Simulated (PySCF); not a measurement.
## Electronic structure of C₂H₁₂O₂Si₄ in real space

```yaml
atoms:
  - { symbol: Si, position_ang: [2.6159, 0.9871, 0.3772] }
  - { symbol: O, position_ang: [1.7553, -0.3175, 0.7792] }
  - { symbol: Si, position_ang: [0.4722, -1.3165, 0.6949] }
  - { symbol: C, position_ang: [0.1123, -1.6387, -1.1436] }
  - { symbol: Si, position_ang: [-0.6557, -0.1061, -1.9794] }
  - { symbol: Si, position_ang: [-2.1950, 0.7650, -0.4780] }
  - { symbol: C, position_ang: [-1.4169, 0.5759, 1.2686] }
  - { symbol: O, position_ang: [-0.8121, -0.6910, 1.4515] }
  - { symbol: H, position_ang: [1.7287, 2.1544, 0.3149] }
  - { symbol: H, position_ang: [3.6065, 1.1089, 1.4420] }
  - { symbol: H, position_ang: [3.2176, 0.7426, -0.9347] }
  - { symbol: H, position_ang: [0.7811, -2.4539, 1.5395] }
  - { symbol: H, position_ang: [1.0181, -1.9492, -1.6609] }
  - { symbol: H, position_ang: [-0.5849, -2.4729, -1.2182] }
  - { symbol: H, position_ang: [-1.2381, -0.5223, -3.2699] }
  - { symbol: H, position_ang: [0.4165, 0.8476, -2.3182] }
  - { symbol: H, position_ang: [-3.4920, 0.0706, -0.4251] }
  - { symbol: H, position_ang: [-2.5104, 2.1984, -0.5861] }
  - { symbol: H, position_ang: [-2.1631, 0.6763, 2.0614] }
  - { symbol: H, position_ang: [-0.6612, 1.3521, 1.4369] }
```

Geometry: GFN2-xTB.

These are results of PBE0/pcSseg-1, SCF density, gas phase, non-relativistic (PySCF 2.14.0), not measurements.

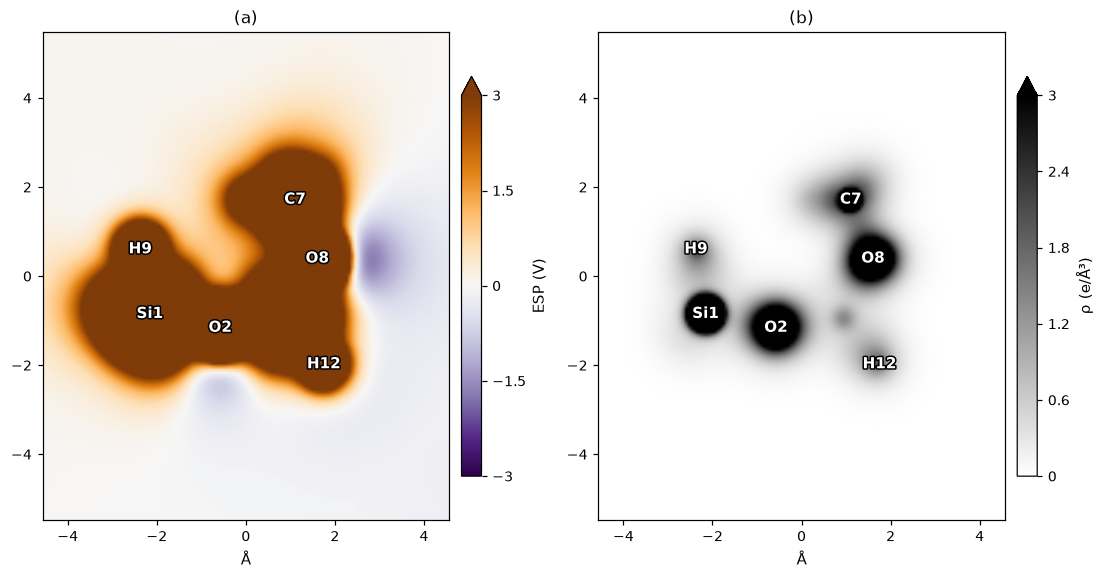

Figure 1. (a) electrostatic potential; (b) electron density on the plane of atoms O2, Si1 and H9.

**Interpret the plot.**

- The section cuts through Si, O, C and H sites.
- C–O (1.42 Å): ρ is about 2 e/Å³ halfway, with its minimum of 1.7 e/Å³ about 0.5 Å from C.
- Si–O (1.61 Å): ρ is about 1.2 e/Å³ halfway.
- Si–H (1.47 Å): ρ at the midpoint is about 0.81 e/Å³.
- In this plane, outside the dense part of the molecule, the potential is most negative (−1.7 V) near O8.

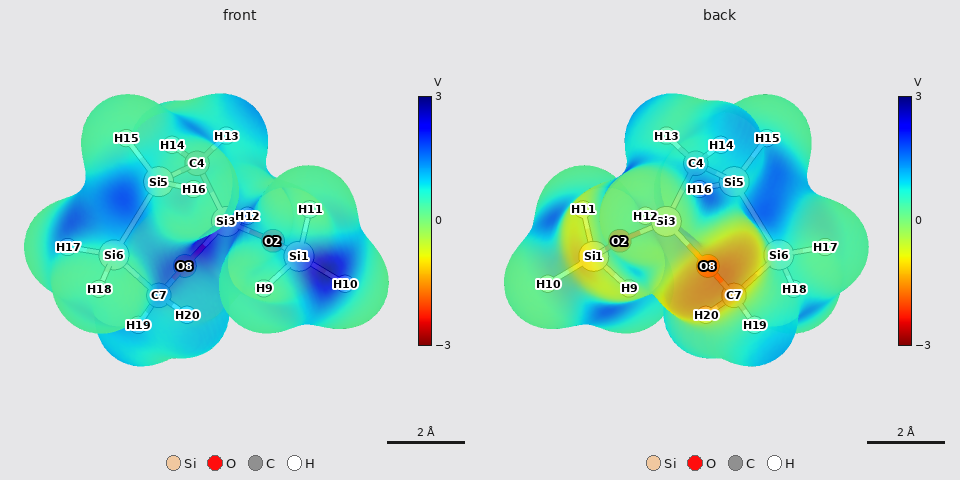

Figure 2. The electrostatic potential painted on the density surface at 0.004 e/bohr³, seen from the front and from behind; red is negative and blue positive.

**Which sites attract a positive test charge, and which a negative one?**

A positive charge is drawn to the negative regions and a negative charge to the positive ones. The most negative region (about −1.5 V, or −35 kcal/mol for a unit charge) lies over O8, the most positive (about +2.4 V, or +55 kcal/mol for a unit charge) over Si1, Si3 and Si5. O8 is a likely acceptor of a hydrogen bond.

**How polar is the molecule by this calculation?**

Its dipole moment is 1.28 D.

Run time: the PBE0/pcSseg-1 NMR shielding run behind this (20 atoms in its input) took 1.8 min of wall time on one thread of Arm Neoverse N1, with a peak memory of 1 GiB. The host was shared with other jobs.
